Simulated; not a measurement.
# K2Sc: one candidate structure, part 3 of 3

Aim: relax K2Sc from this start, MgGa2 type (P6_3/mmc, No. 194), and see where it ends.

DFT PBE, scalar-relativistic, plane waves, PAW. Earlier steps stand in the parts before.

## 4. A loose first relaxation

Input file input.yaml:

```yaml
crystal:
  lattice:
    - [6.6441286858, 0.0, 0.0]
    - [-3.3220643429, 5.7539842279, 0.0]
    - [0.0, 0.0, 3.6247617031]
  atoms:
    - { symbol: K, position: [0.3333333333, 0.6666666667, 0.0] }
    - { symbol: K, position: [0.6666666667, 0.3333333333, 0.0] }
    - { symbol: Sc, position: [0.0, 0.0, 0.5] }
basis:
  ecutwfc: 420
kpoints:
  mp_grid: { grid: [3, 3, 6] }
hamiltonian:
  xc: pbe
scf:
  occupations: { method: gaussian, width: 0.1 }
  lower_state_search: "off"
output:
  forces: true
  stress: true
  eigenvalues: true
relax:
  adjacent_minimum: "off"
  f_tol: 0.04
  max_steps: 70
  cell: { stress_tol: 0.4 }
```

On the command line:

```console
$ dft run input.yaml --threads 1 --pin off --max-ram 2560MiB --backend cpu --events-out ev --progress --plain --runs-dir out
```

Log, cut to the lines that bear on the results:

```text
Warning: RAYON_NUM_THREADS=1 ignored (pool sized by the plan → 1); use --threads N
[...]
Pseudopotentials: kind: paw
Pseudopotential: K, paw, valence charge 9, recommended cutoff 420 eV (normal), K.paw
Pseudopotential: Sc, paw, valence charge 11, recommended cutoff 420 eV (normal), Sc.paw
Functional definition: PBE
[...]
Crystal: 3 atoms, lattice volume = 138.575 Å³
[...]
  F+E_penalty+E_count = -5209.39927183 eV   max|allowed force component| = 1.927e-17 eV/Å   (the final SCF, on the basis selected at the relaxed cell)
  cell:  # Å, volume = 138.5754 Å³
    - [6.6441286857909265, 0.0, 0.0]
    - [-3.3220643428954633, 5.753984227907858, 0.0]
    - [0.0, 0.0, 3.6247617031]
  atoms:
    - { symbol: K, position: [0.3333333333333333, 0.6666666666666666, 0.0] }
    - { symbol: K, position: [0.6666666666666665, 0.3333333333333333, 0.0] }
    - { symbol: Sc, position: [0.0, 0.0, 0.5] }
```

It took 4.9 s on 1 thread of Arm Neoverse V1, shared host; peak memory 0.36 GiB.

The steps of the relaxation:

```
step  E - E(step 1) (eV/cell)  largest force component (eV/Å)  pressure (GPa)  volume (Å³)
   1                   0.0000                          0.0000            0.00       138.58
   2                   0.0000                          0.0000            0.00       138.58
```

Step 1 is the start. Step 2 repeats the geometry before it on a plane-wave basis chosen anew for that cell, so its energy need not be comparable with the rows above.

|  | before | after | change |
| --- | --- | --- | --- |
| a (Å) | 6.644 | 6.644 | 0.0 % |
| b (Å) | 6.644 | 6.644 | 0.0 % |
| c (Å) | 3.625 | 3.625 | 0.0 % |
| volume (Å³/atom) | 46.19 | 46.19 | 0.0 % |
| shortest distance (Å) | 3.625 | 3.625 | 0.0 % |
| space group (0.01 Å) | P6/mmm | P6/mmm | same |

Forces and stress were held to the start's 24 operations: a distortion of lower symmetry was not tested.

## 5. The relaxation

input.yaml: that of step 4 with these lines changed.

```diff
@@ -12,3 +12,3 @@
 kpoints:
-  mp_grid: { grid: [3, 3, 6] }
+  mp_grid: { grid: [12, 12, 12] }
 hamiltonian:
@@ -17,3 +17,2 @@
   occupations: { method: gaussian, width: 0.1 }
-  lower_state_search: "off"
 output:
@@ -22,6 +21,10 @@
   eigenvalues: true
+  write_density: true
+  write_potential: true
+  elf: true
+  volumetric_format: npy
 relax:
   adjacent_minimum: "off"
-  f_tol: 0.04
-  max_steps: 70
-  cell: { stress_tol: 0.4 }
+  f_tol: 0.01
+  max_steps: 80
+  cell: { stress_tol: 0.05 }
```

On the command line:

```console
$ dft run input.yaml --threads 1 --pin off --max-ram 2560MiB --backend cpu --events-out ev --progress --plain --runs-dir out
```

Log, cut to the lines that bear on the results:

```text
Warning: RAYON_NUM_THREADS=1 ignored (pool sized by the plan → 1); use --threads N
[...]
[... 4 set-up lines as earlier in the session ...]
[...]
Crystal: 3 atoms, lattice volume = 138.575 Å³
[...]
  F+E_penalty+E_count = -5209.39398028 eV   max|allowed force component| = 3.624e-17 eV/Å   (the final SCF, on the basis selected at the relaxed cell)
  cell:  # Å, volume = 138.8457 Å³
    - [6.699062111193825, 0.0, 0.0]
    - [-3.3495310555969127, 5.801557969823666, 0.0]
    - [0.0, 0.0, 3.57251357398283]
  atoms:
    - { symbol: K, position: [0.3333333333333333, 0.6666666666666666, 0.0] }
    - { symbol: K, position: [0.6666666666666665, 0.3333333333333333, 0.0] }
    - { symbol: Sc, position: [-1.2940272288996428e-34, 3.4284778398913557e-35, 0.5] }
```

Run time: 91 s. Hardware: 1 thread of Arm Neoverse V1, shared host; peak memory 0.58 GiB.

The steps of the relaxation:

```
step  energy from step 1 (eV/cell)  largest force component (eV/Å)  pressure (GPa)  volume (Å³)
   1                        0.0000                          0.0000            0.02       138.58
   2                       -0.0018                          0.0000            0.02       138.66
   3                       -0.0034                          0.0000            0.01       138.85
   4                       -0.0034                          0.0000            0.01       138.85
```

Step 1 is the start. Step 4 repeats the geometry before it on a plane-wave basis chosen anew for that cell, so its energy need not be comparable with the rows above.

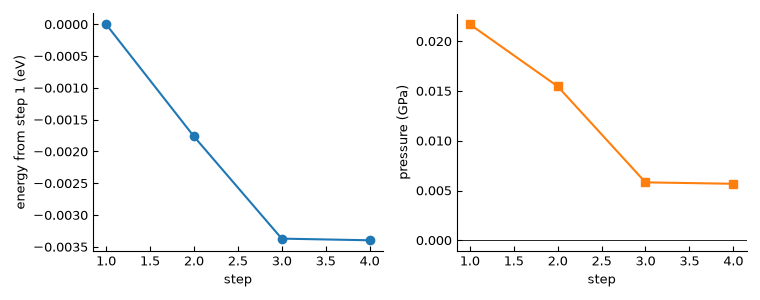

Energy and pressure along the relaxation.

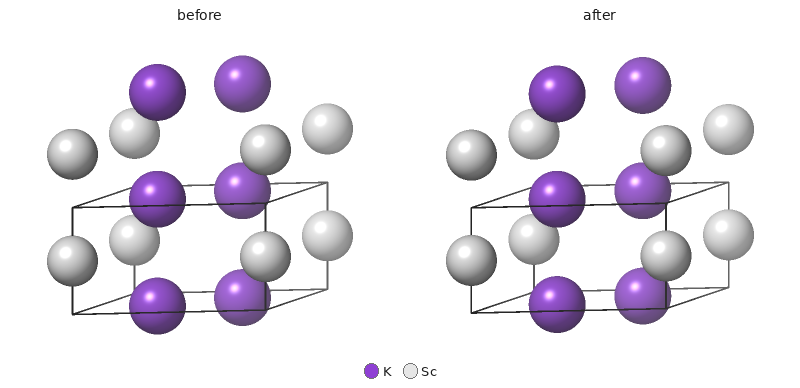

The structure before (left) and after (right) the relaxation, drawn at the same scale. The change is too small to see at this scale.

|  | before | after | change |
| --- | --- | --- | --- |
| a (Å) | 6.644 | 6.699 | +0.8 % |
| b (Å) | 6.644 | 6.699 | +0.8 % |
| c (Å) | 3.625 | 3.573 | -1.4 % |
| volume (Å³/atom) | 46.19 | 46.28 | +0.2 % |
| shortest distance (Å) | 3.625 | 3.573 | -1.4 % |
| space group (0.01 Å) | P6/mmm | P6/mmm | same |

Forces and stress were held to the start's 24 operations: a distortion of lower symmetry was not tested.

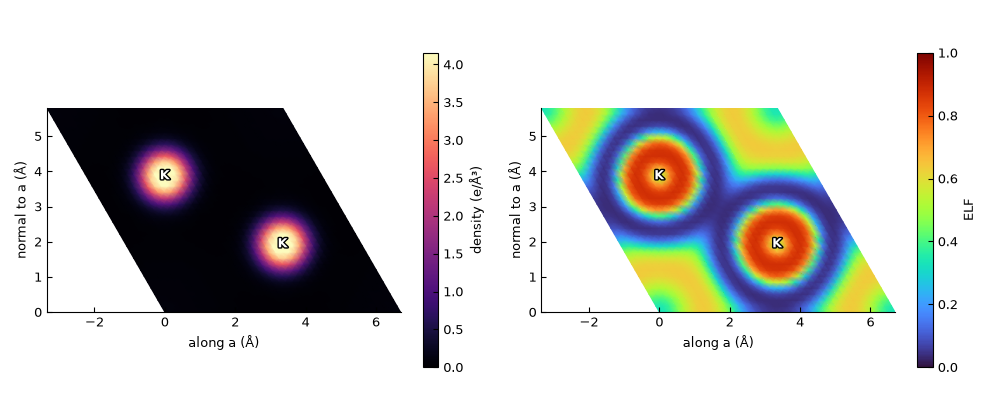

Density (left) and ELF (right) in a lattice plane of the grid's cell (edges 6.70 and 6.70 Å, at 0.000 of the third edge), which holds K. Only atoms in the plane are labelled. Both are smooth fields of the valence electrons: close to the nuclei they are not physical.

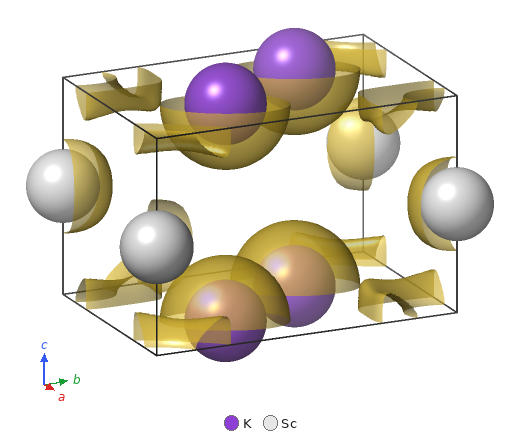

Surface of ELF = 0.58, drawn in one cell.

Outside the cores ELF peaks at 0.64 between the atoms, 2.2 Å from Sc.

## 6. Results

What follows sums up all 3 parts. Changes of volume or cell count from the first structure of part 1.

Formation energies count from the elements, computed with the same settings in runs not shown here.

```
                          quantity                                                                       value
                              cell  a = 6.699 Å, b = 6.699 Å, c = 3.573 Å, α = 90.00°, β = 90.00°, γ = 120.00°
                       space group                                                            P6/mmm (No. 191)
                            volume                                                               46.28 Å³/atom
                   gap on the mesh                                                                none (metal)
formation energy from the elements                                                              +0.667 eV/atom
```

What this shows: The structure ended in another space group than at the start: P6_3/mmc to P6/mmm. The formation energy of +0.67 eV/atom is positive, so the elements lie lower than this structure; another structure of the compound can lie lower.
